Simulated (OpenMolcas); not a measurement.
# HCl (SMILES Cl): a chain of runs

Aim: the energy (UHF/6-31G), then a single-point energy (CASSCF(2,2)/6-31G), then a single-point energy (CASPT2(2,2)/6-31G), then the energy (SC-NEVPT2(2,2)/6-31G), then the energy (MRCI(2,2)/6-31G) of HCl. 

Program for the calculation: OpenMolcas 26.06.

## 1. The structure to begin with

The species is HCl (2 atoms), meant as a singlet with charge 0. SMILES: `Cl`. The Cl1–H2 distance was set to 2.558 Å, away from the relaxed value.

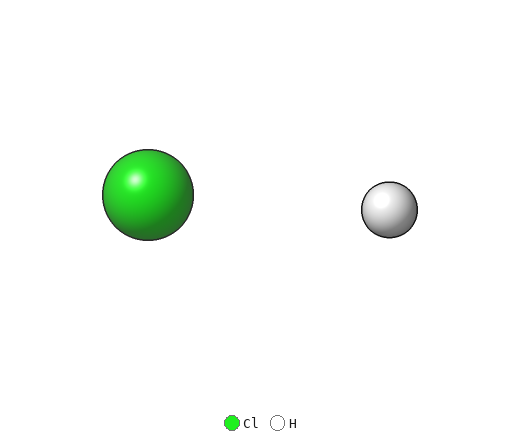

The structure, seen from a chosen angle (chlorine green, hydrogen white).

## 2. The energy at UHF/6-31G (run 1)

File step1.input:

```
&GATEWAY
BASLIB=$CurrDir
BASISSET
Cl.6-31G....
Cl1 1.638015 -0.535505 0.842408 angstrom
End of Basis
BASISSET
H.6-31G....
H2 -0.546000 0.178500 -0.280800 angstrom
End of Basis
&SEWARD
&SCF
UHF
SCRAMBLE=0.25
PRORBITALS=1 1
```

The basis set 6-31G is read from a file made from the Basis Set Exchange's data (not shown).

Run with:

```console
$ export MOLCAS_MEM=1860
$ pymolcas step1.input > step1.log
```

The log of the run:

```text
--- Start Module: gateway ---
[...]
--- Stop Module: gateway /rc=_RC_ALL_IS_WELL_ ---
--- Start Module: seward ---
[...]
      Basis functions           15
--- Stop Module: seward /rc=_RC_ALL_IS_WELL_ ---
--- Start Module: scf ---
[...]
       Convergence after  24 Iterations
[...]
::    Total SCF energy                               -459.9443868203
[...]
      Total spin, S                                     0.5855387379
[...]
      Total electronic charge=   18.000000
      Total            charge=   -0.000000
[...]
      Dipole Moment (debye):
      Origin of the operator (angstrom)=    1.5768   -0.5155    0.8109
                   X= -2.2155E-01               Y=  7.2428E-02               Z= -1.1394E-01           Total=  2.5944E-01
      Quadrupole Moment (debye*angstrom):
[...]
--- Stop Module: scf /rc=_RC_ALL_IS_WELL_ ---
[...]
```

Wall time 1.6 s (1 thread of Arm Neoverse V2, shared host); peak memory 0.37 GiB.

## 3. The energy at CASSCF(2,2)/6-31G (run 2)

File step2.input:

```
&GATEWAY
BASLIB=$CurrDir
BASISSET
Cl.6-31G....
Cl1 1.638015 -0.535505 0.842408 angstrom
End of Basis
BASISSET
H.6-31G....
H2 -0.546000 0.178500 -0.280800 angstrom
End of Basis
&SEWARD
&RASSCF
FILEORB=$CurrDir/step1.UnaOrb
SPIN=1
NACTEL=2 0 0
INACTIVE=8
RAS2=2
ORBLISTING=Nothing
```

The basis set 6-31G is read from a file made from the Basis Set Exchange's data (not shown).

Run with:

```console
$ export MOLCAS_MEM=1860
$ pymolcas step2.input > step2.log
```

The log of the run:

```text
--- Start Module: gateway ---
[...]
--- Stop Module: gateway /rc=_RC_ALL_IS_WELL_ ---
--- Start Module: seward ---
[...]
      Basis functions           15
--- Stop Module: seward /rc=_RC_ALL_IS_WELL_ ---
--- Start Module: rasscf ---
[...]
      Number of active orbitals                  2
[...]
      Spin quantum number                      0.0
[...]
      Active orbitals                            2
[...]
      Number of CSFs                             3
[...]
      Number of root(s) required                 1
[...]
      Convergence after  7 iterations
[...]
      printout of CI-coefficients larger than  0.05 for root  1
      energy=    -459.954149
      conf/sym  11     Coeff  Weight
             1  20  -0.86274 0.74432
             3  02   0.50565 0.25568
      Natural orbitals and occupation numbers for root  1
      sym 1:   1.488638   0.511362
      ************************************************************************************************************************
      *                                                    Final results                                                     *
[...]
::    RASSCF root number  1 Total energy:   -459.95414906
[...]
      Total electronic charge=   18.000000
      Total            charge=   -0.000000
[...]
      Dipole Moment (debye):
      Origin of the operator (angstrom)=    1.5768   -0.5155    0.8109
                   X= -3.9868E-01               Y=  1.3034E-01               Z= -2.0504E-01           Total=  4.6688E-01
      Quadrupole Moment (debye*angstrom):
[...]
--- Stop Module: rasscf /rc=_RC_ALL_IS_WELL_ ---
[...]
```

It took 1.4 s on 1 thread of Arm Neoverse V2, shared host; peak memory 0.37 GiB.

## 4. A single-point energy at CASPT2(2,2)/6-31G (run 3)

File step3.inp:

```
* ClH CASPT2
&GATEWAY
BASLIB = $CurrDir
BASISSET
Cl.6-31G....
Cl1 1.638015 -0.535505 0.842408 angstrom
End of Basis
BASISSET
H.6-31G....
H2 -0.546000 0.178500 -0.280800 angstrom
End of Basis
&SEWARD
&RASSCF
FILEORB = $CurrDir/step2.RasOrb
SPIN = 1
NACTEL = 2 0 0
INACTIVE = 8
RAS2 = 2
ORBLISTING = Nothing
&CASPT2
IMAGINARY = 0.1
FROZEN = 5
```

The basis set 6-31G is read from a file made from the Basis Set Exchange's data (not shown).

Run with:

```console
$ export MOLCAS_MEM=1860
$ pymolcas step3.inp > step3.log
```

The log of the run:

```text
--- Start Module: gateway ---
[...]
--- Stop Module: gateway /rc=_RC_ALL_IS_WELL_ ---
[...]
      Basis functions           15
[...]
--- Start Module: rasscf ---
[...]
      Number of active orbitals                  2
[...]
      Spin quantum number                      0.0
[...]
      Active orbitals                            2
[...]
      Number of CSFs                             3
[...]
      Number of root(s) required                 1
[...]
      Convergence after  4 iterations
[...]
      printout of CI-coefficients larger than  0.05 for root  1
      energy=    -459.954149
      conf/sym  11     Coeff  Weight
             1  20  -0.86274 0.74432
             3  02   0.50565 0.25568
      Natural orbitals and occupation numbers for root  1
      sym 1:   1.488638   0.511362
      ************************************************************************************************************************
      *                                                    Final results                                                     *
[...]
::    RASSCF root number  1 Total energy:   -459.95414906
[...]
      Total electronic charge=   18.000000
      Total            charge=   -0.000000
[...]
      Dipole Moment (debye):
      Origin of the operator (angstrom)=    1.5768   -0.5155    0.8109
                   X= -3.9869E-01               Y=  1.3034E-01               Z= -2.0505E-01           Total=  4.6689E-01
      Quadrupole Moment (debye*angstrom):
[...]
--- Stop Module: rasscf /rc=_RC_ALL_IS_WELL_ ---
--- Start Module: caspt2 ---
[...]
 ###    WARNING: User changed nr of frozen orbitals.                         ###
 ###############################################################################
[...]
      E2 (Variational):          -0.0277509366
      Total energy:            -459.9819000002
[...]
      Reference weight:           0.98788
[...]
::    CASPT2 Root  1     Total energy:   -459.98190000
[...]
--- Stop Module: caspt2 /rc=_RC_ALL_IS_WELL_ ---
[...]
```

It took 1.5 s on 1 thread of Arm Neoverse V2, shared host; peak memory 0.37 GiB.

## 5. A single-point energy at SC-NEVPT2(2,2)/6-31G (run 4)

File step4.input:

```
* ClH NEVPT2

&GATEWAY
 BASLIB
 $CurrDir
 BASISSET
 Cl.6-31G....
 Cl1 1.638015 -0.535505 0.842408 angstrom
 End of Basis
 BASISSET
 H.6-31G....
 H2 -0.546000 0.178500 -0.280800 angstrom
 End of Basis

&SEWARD

&RASSCF
 FILEORB
 $CurrDir/step2.RasOrb
 SPIN
 1
 NACTEL
 2 0 0
 INACTIVE
 8
 RAS2
 2
 ORBLISTING
 Nothing

&CASPT2
 SC-NEVPT2
 FROZEN
 5
```

The basis set 6-31G is read from a file made from the Basis Set Exchange's data (not shown).

Run with:

```console
$ export MOLCAS_MEM=1860
$ pymolcas step4.input > step4.log
```

The log of the run:

```text
--- Start Module: gateway ---
[...]
--- Stop Module: gateway /rc=_RC_ALL_IS_WELL_ ---
[...]
      Basis functions           15
[...]
--- Start Module: rasscf ---
[...]
      Number of active orbitals                  2
[...]
      Spin quantum number                      0.0
[...]
      Active orbitals                            2
[...]
      Number of CSFs                             3
[...]
      Number of root(s) required                 1
[...]
      Convergence after  4 iterations
[...]
      printout of CI-coefficients larger than  0.05 for root  1
      energy=    -459.954149
      conf/sym  11     Coeff  Weight
             1  20  -0.86274 0.74432
             3  02   0.50565 0.25568
      Natural orbitals and occupation numbers for root  1
      sym 1:   1.488638   0.511362
      ************************************************************************************************************************
      *                                                    Final results                                                     *
[...]
::    RASSCF root number  1 Total energy:   -459.95414906
[...]
      Total electronic charge=   18.000000
      Total            charge=   -0.000000
[...]
      Dipole Moment (debye):
      Origin of the operator (angstrom)=    1.5768   -0.5155    0.8109
                   X= -3.9869E-01               Y=  1.3034E-01               Z= -2.0505E-01           Total=  4.6689E-01
      Quadrupole Moment (debye*angstrom):
[...]
--- Stop Module: rasscf /rc=_RC_ALL_IS_WELL_ ---
--- Start Module: caspt2 ---
[...]
 ###    WARNING: User changed nr of frozen orbitals.                         ###
 ###############################################################################
[...]
      E2 (Variational):          -0.0272064614
[...]
      E2 (Variational):          -0.0271844860
      Total energy:            -459.9813335495
[...]
      Reference weight:           0.98845
[...]
::    SC-NEVPT2 Root  1     Total energy:   -459.98133355
[...]
--- Stop Module: caspt2 /rc=_RC_ALL_IS_WELL_ ---
[...]
```

It took 1.4 s on 1 thread of Arm Neoverse V2, shared host; peak memory 0.37 GiB.

## 6. A single-point energy at MRCI(2,2)/6-31G (run 5)

File step5.input:

```
* ClH MRCI
>>> EXPORT MOLCAS_PRINT=2
&GATEWAY
BasLib=$CurrDir
BasisSet
Cl.6-31G....
Cl1 1.638015 -0.535505 0.842408 angstrom
End of Basis
BasisSet
H.6-31G....
H2 -0.546000 0.178500 -0.280800 angstrom
End of Basis
&SEWARD
&RASSCF
FileOrb=$CurrDir/step2.RasOrb
Spin=1
Nactel=2 0 0
Inactive=8
Ras2=2
OrbListing=Nothing
&MOTRA
LumOrb
Frozen=5
&GUGA
Electrons=8
Spin=1
Inactive=3
Active=2
CIAll=1
&MRCI
SDCI
```

The basis set 6-31G is read from a file made from the Basis Set Exchange's data (not shown).

Run with:

```console
$ export MOLCAS_MEM=1860
$ pymolcas step5.input > step5.log
```

The log of the run:

```text
--- Start Module: gateway ---
[...]
--- Stop Module: gateway /rc=_RC_ALL_IS_WELL_ ---
[...]
      Basis functions           15
[...]
      Number of active orbitals                  2
[...]
      Spin quantum number                      0.0
[...]
      Active orbitals                            2
[...]
      Number of CSFs                             3
[...]
      Number of root(s) required                 1
[...]
      Convergence after  4 iterations
[...]
      printout of CI-coefficients larger than  0.05 for root  1
      energy=    -459.954149
      conf/sym  11     Coeff  Weight
             1  20  -0.86274 0.74432
             3  02   0.50565 0.25568
      Natural orbitals and occupation numbers for root  1
      sym 1:   1.488638   0.511362
      ************************************************************************************************************************
      *                                                    Final results                                                     *
[...]
::    RASSCF root number  1 Total energy:   -459.95414906
[...]
      Dipole Moment (debye):
      Origin of the operator (angstrom)=    1.5768   -0.5155    0.8109
                   X= -3.9869E-01               Y=  1.3034E-01               Z= -2.0505E-01           Total=  4.6689E-01
      Quadrupole Moment (debye*angstrom):
[...]
      *** WARNING: Default frozen orbitals is overwritten by user input.
      *** Default values:   5
[...]
--- Start Module: guga ---
[...]
--- Stop Module: guga /rc=_RC_ALL_IS_WELL_ ---
--- Start Module: mrci ---
[...]
       (But an ACPF correction will be computed)
       USE THE DEFAULT ACPF G-VALUE GFAC=  0.25000000000000000
[...]
                      CI ENERGY:  -459.98651251
[...]
                ACPF CORRECTION:    -0.00041691
[...]
      Total electronic charge=   18.000000
      Total            charge=   -0.000000
[...]
     ACPF CORRECTION:     -0.00041691
[...]
  CI State   1     Total energy:   -459.98651251     QDav:     -0.00055828     QACPF:     -0.00041691
[...]
--- Stop Module: mrci /rc=_RC_ALL_IS_WELL_ ---
[...]
```

Wall time 1.4 s (1 thread of Arm Neoverse V2, shared host); peak memory 0.37 GiB.

## 7. Results

```
                                                   quantity          value
                             run 1, UHF/6-31G: total energy  -459.94439 Eh
                            run 1, UHF/6-31G: dipole moment         0.26 D
                              run 1, UHF/6-31G: HOMO energy      -12.81 eV
                              run 1, UHF/6-31G: LUMO energy       -0.99 eV
                            run 1, UHF/6-31G: HOMO–LUMO gap       11.81 eV
                                     run 1, UHF/6-31G: ⟨S²⟩          0.928
                     run 2, CASSCF(2,2)/6-31G: total energy  -459.95415 Eh
   run 2, CASSCF(2,2)/6-31G: dipole moment (CASSCF density)         0.47 D
                     run 3, CASPT2(2,2)/6-31G: total energy  -459.98190 Eh
   run 3, CASPT2(2,2)/6-31G: dipole moment (CASSCF density)         0.47 D
                  run 4, SC-NEVPT2(2,2)/6-31G: total energy  -459.98133 Eh
run 4, SC-NEVPT2(2,2)/6-31G: dipole moment (CASSCF density)         0.47 D
                       run 5, MRCI(2,2)/6-31G: total energy  -459.98651 Eh
     run 5, MRCI(2,2)/6-31G: dipole moment (CASSCF density)         0.47 D
```

⟨S²⟩ (run 1, UHF/6-31G) is 0.93 where a pure singlet has 0.00: the reference is spin-contaminated.
